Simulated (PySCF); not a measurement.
**[PH4]+ (phosphonium): levels of theory compared**

We compute a comparison of 3 runs (wB97X-V/STO-6G, CISD/STO-6G, UCCSD(T)/STO-6G) of [PH4]+ (phosphonium). Input form: a Python script.

The calculation is run with PySCF 2.14.0.

15 further runs of the same task are left out: 2 that didn't finish, 13 set aside as unsound or not needed.

## 1. The system as given

The species is [PH4]+ (5 atoms), meant as a singlet with charge +1. SMILES: `[PH4+]`. One bond was lengthened or shortened from a relaxed shape.

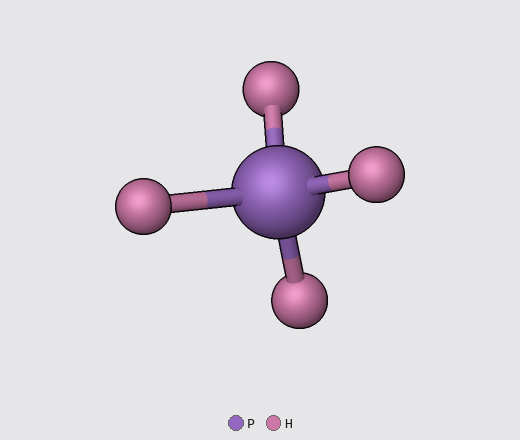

The structure, seen from a chosen angle (phosphorus purple, hydrogen pink).

## 2. A single-point energy at wB97X-V/STO-6G (run 1)

Input file calc.py:

```python
from pyscf import gto, dft

mol = gto.Mole()
mol.atom = '''
P    0.052343   0.026747   0.268701
H    1.409823  -0.034583   0.479101
H   -0.564957  -0.989303   0.959661
H   -0.261860  -0.133750  -1.343340
H   -0.425887   1.237887   0.710481
'''
mol.verbose = 3
mol.max_memory = 1860
mol.spin = 0
mol.charge = 1
mol.basis = 'sto-6g'
mol.build()

calc0 = dft.RKS(mol)
calc0.xc = 'wb97x-v'
calc0.conv_tol = 1e-10
calc0.grids.level = 5
calc0.nlcgrids.level = 1
calc0.kernel()
if not calc0.converged:
    calc0 = calc0.newton().run(calc0.mo_coeff, calc0.mo_occ)

e_final = calc0.e_tot
print('E = %.10f Eh' % e_final)
```

Run with:

```bash
$ OMP_NUM_THREADS=1 python calc.py
```

What it wrote:

```text
converged SCF energy = -342.228536631815
E = -342.2285366318 Eh
```

Wall time 9.9 s (1 thread of Arm Neoverse V1, shared host); peak memory 0.2 GiB.

## 3. A single-point energy at CISD/STO-6G (run 2)

Input file job.py:

```python
from pyscf import gto, scf, ci

system = gto.Mole()
system.atom = '''
P    0.052343   0.026747   0.268701
H    1.409823  -0.034583   0.479101
H   -0.564957  -0.989303   0.959661
H   -0.261860  -0.133750  -1.343340
H   -0.425887   1.237887   0.710481
'''
system.max_memory = 1860
system.basis = 'sto-6g'
system.verbose = 3
system.charge = 1
system.build()

myscf = scf.RHF(system)
myscf.conv_tol = 1e-10
myscf.kernel()
if not myscf.converged:
    myscf = myscf.newton().run(myscf.mo_coeff, myscf.mo_occ)

cisd = ci.CISD(myscf, frozen=5)
cisd.kernel()
etot = cisd.e_tot
print('Final energy', etot)
```

Run with:

```bash
$ OMP_NUM_THREADS=1 python job.py
```

What it wrote:

```text
converged SCF energy = -341.630431774698
E(RCISD) = -341.7081783788933  E_corr = -0.0777466041957619
Final energy -341.70817837889325
```

Wall time 0.62 s (1 thread of Arm Neoverse V1, shared host); peak memory 0.13 GiB.

## 4. A single-point energy at UCCSD(T)/STO-6G (run 3)

Input file input.py:

```python
from pyscf import gto, scf, cc

mol = gto.M(
    atom='''
P    0.052343   0.026747   0.268701
H    1.409823  -0.034583   0.479101
H   -0.564957  -0.989303   0.959661
H   -0.261860  -0.133750  -1.343340
H   -0.425887   1.237887   0.710481
''',
    max_memory=1860,
    basis='sto-6g',
    charge=1,
    verbose=3,
)

calc0 = scf.UHF(mol)
calc0.conv_tol = 1e-10
calc0.kernel()
if not calc0.converged:
    calc0 = calc0.newton().run(calc0.mo_coeff, calc0.mo_occ)
for _ in range(3):
    mo, _, stable, _ = calc0.stability(return_status=True)
    if stable:
        break
    calc0.kernel(calc0.make_rdm1(mo, calc0.mo_occ))

mycc = cc.CCSD(calc0, frozen=5)
mycc.kernel()
e_t = mycc.ccsd_t()
etot = mycc.e_tot + e_t
print('E = %.10f Eh' % etot)
```

Run with:

```bash
$ OMP_NUM_THREADS=1 python input.py
```

What it wrote:

```text
converged SCF energy = -341.630431774698  <S^2> = 1.7763568e-14  2S+1 = 1
<class 'pyscf.scf.uhf.UHF'> wavefunction is stable in the internal stability analysis
E(UCCSD) = -341.7113905586498  E_corr = -0.08095878395217861
UCCSD(T) correction = -0.000397417227606975
E = -341.7117879759 Eh
```

Run time: 0.8 s. Hardware: 1 thread of Arm Neoverse V1, shared host; peak memory 0.14 GiB.

## 5. The series

```csv
run,level,integration grid,nlc grid,energy (Eh),HOMO energy (eV),LUMO energy (eV),HOMO–LUMO gap (eV),wall time
1,wB97X-V/STO-6G,5,1,-342.228537,-20.19,-1.62,18.57,9.9 s
2,CISD/STO-6G,–,–,-341.708178,-20.62,0.93,21.55,0.62 s
3,UCCSD(T)/STO-6G,–,–,-341.711788,-20.62,0.93,21.55,0.8 s
```

## 6. Summary of results

| quantity | value |
| --- | --- |
| run 3: total energy | -341.71179 Eh |
| run 3: HOMO energy (Hartree–Fock orbitals) | -20.62 eV |
| run 3: LUMO energy (Hartree–Fock orbitals) | 0.93 eV |
| run 3: HOMO–LUMO gap (Hartree–Fock orbitals) | 21.55 eV |
| run 3: correlation energy (5 core orbitals frozen) | -81.4 mEh |
| run 3: (T) correction | -0.40 mEh |
| run 3: T1 diagnostic | 0.004 |

What this shows: In runs 1, 2, 3 the basis is minimal, so the values are rough. All runs together took 11 s, the longest 9.9 s.
